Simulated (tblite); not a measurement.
## Property calculation of C2H4BrGaS

- system: C2H4BrGaS, multiplicity 3, SMILES [Br][Ga]1[CH2]C[S]1
- method: IPEA1-xTB, U-SCC, GBSA solvent acetonitrile (tblite 0.8.0)

The geometry is that of the parent species in another charge or spin state. The geometry: force field.

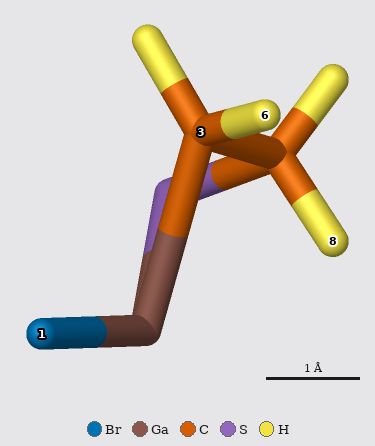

**Figure 1.** The structure (stick view, seen at a tilt; atoms are numbered from 1 in the order of the input). Sticks mark near contacts. Bond lengths as drawn: Br–Ga 2.01 Å, C–C 1.54 Å, C–Ga 2.31 Å, C–H 1.04 to 1.16 Å, C–S 1.82 Å and Ga–S 2.46 Å.

**Summary**

```json
{"quantity": "outcome", "value": "converged"}
{"quantity": "total energy", "value": "−15.998148 hartree"}
{"quantity": "basis functions", "value": "45"}
{"quantity": "largest force", "value": "21.957 eV/Å"}
{"quantity": "dipole moment", "value": "3.91 D"}
{"quantity": "hardware", "value": "1 thread of Arm Neoverse V1, 24 GiB of memory available, shared host"}
{"quantity": "peak memory", "value": "0.11 GiB"}
```

Settings noted for this run: accuracy; guess; solvent; solvent_model; spinpol.

**Input (xtb_job.py)**
```python
import json
import numpy as np
from tblite.interface import Calculator

symbols = ["Br", "Ga", "C", "C", "S", "H", "H", "H", "H"]
numbers = np.array([35, 31, 6, 6, 16, 1, 1, 1, 1])
positions = np.array([
    [-2.624000, 0.356200, 1.285100],
    [-1.654000, 0.387000, -0.471600],
    [0.224800, -0.171000, 0.760400],
    [0.714300, -0.151800, -0.698700],
    [0.344700, 1.478500, -1.413100],
    [0.372500, -1.180500, 1.187300],
    [0.930500, 0.529500, 1.349400],
    [0.062300, -0.888000, -1.249900],
    [1.717500, -0.406200, -0.766000],
]) / 0.529177210903  # angstrom to bohr

xtb = Calculator("IPEA1-xTB", numbers, positions, charge=0, uhf=2)
xtb.set("verbosity", 0)
xtb.set("guess", 1)  # eeq
xtb.set("accuracy", 0.1)
xtb.add("spin-polarization", 1.0)
xtb.add("gbsa-solvation", "acetonitrile")
xtb.add("bond-orders")
xtb.add("molecular-multipoles")
res = xtb.singlepoint()

thr = 0.3
print(f"Energy: {res.get('energy') * 2625.4996:.8f} kJ/mol")
eps = np.atleast_2d(res.get("orbital-energies")) * 27.211386
occ = np.atleast_2d(res.get("orbital-occupations"))
filled = occ.sum(axis=0) if eps.shape[0] == 1 else occ[0]
homo = np.nonzero(filled > 0.5)[0].max()
print("  MO   occupation   energy/eV")
for i in range(max(0, homo - 4), min(eps.shape[1], homo + 5)):
    print(f"{i + 1:4d} {filled[i]:10.4f} {eps[0, i]:12.4f}")
mu = res.get("dipole") * 2.541746
print(f"Dipole moment: {np.linalg.norm(mu):.4f} D, components " + " ".join(f"{c:.4f}" for c in mu))
q = res.get("charges")
print("atom     charge    atomic energy/Eh")
for i, (s, e) in enumerate(zip(symbols, res.get("energies"))):
    print(f"{s:<2}{i + 1:<3} {q[i]:9.4f} {e:14.6f}")
bo = res.get("bond-orders")
bo = bo[..., 0] if bo.ndim == 3 else bo
print("Bond orders above {}:".format(thr))
for i in range(len(symbols)):
    for k in range(i):
        if bo[i, k] > thr:
            print(f"  {symbols[k]}{k + 1}-{symbols[i]}{i + 1}  {bo[i, k]:.3f}")
print("traceless quadrupole (xx xy yy xz yz zz, e bohr^2):", np.round(res.get("quadrupole"), 4))
out = {k: np.asarray(res.get(k)).tolist() for k in ("energy", "gradient", "charges", "dipole", "orbital-energies", "orbital-occupations", "bond-orders", "energies", "quadrupole")}
out.update(symbols=symbols, positions=(positions * 0.529177210903).tolist())
json.dump(out, open("results.json", "w"))
```

Command:
```bash
python xtb_job.py
```

**Log**
```
Energy: -42003.13154032 kJ/mol
  MO   occupation   energy/eV
  11     1.0000     -13.2261
  12     1.0000     -12.1076
  13     1.0000     -11.0322
  14     1.0000     -10.6967
  15     1.0000      -9.3293
  16     0.0000      -5.6596
  17     0.0000      -5.4969
  18     0.0000      -4.8633
  19     0.0000      -4.4824
Dipole moment: 3.9145 D, components 0.1049 -3.8185 0.8552
atom     charge    atomic energy/Eh
Br1      0.0101      -3.816951
Ga2      0.1265      -1.471093
C 3     -0.0441      -2.305794
C 4     -0.0035      -2.391079
S 5     -0.3088      -3.862143
H 6      0.0588      -0.541102
H 7      0.0538      -0.535394
H 8      0.0247      -0.541383
H 9      0.0825      -0.533208
Bond orders above 0.3:
  Ga2-C4  0.967
traceless quadrupole (xx xy yy xz yz zz, e bohr^2): [ 4.1068 -3.3386  2.2602 13.8848  8.8575 -6.3671]
```

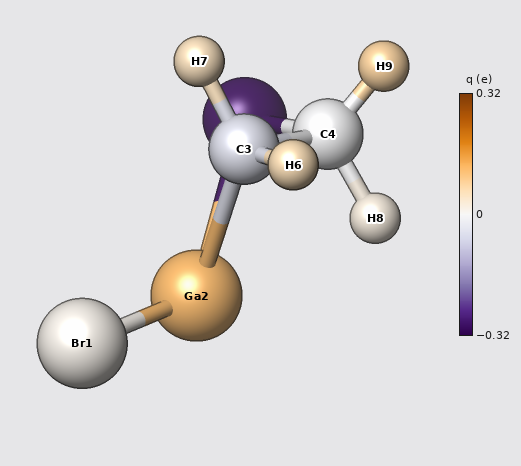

**Figure 2.** Mulliken charges, as the colour of each atom (ball-and-stick view, seen at an oblique angle; atoms are numbered from 1 in the order of the input). By element: Br +0.01, Ga +0.13, C −0.04 to 0.00, S −0.31 and H +0.02 to +0.08 e.

The tblite run behind this (9 atoms in its input) took 0.18 s (wall time) on one thread of Arm Neoverse V1. The machine was shared, so the time is rough.
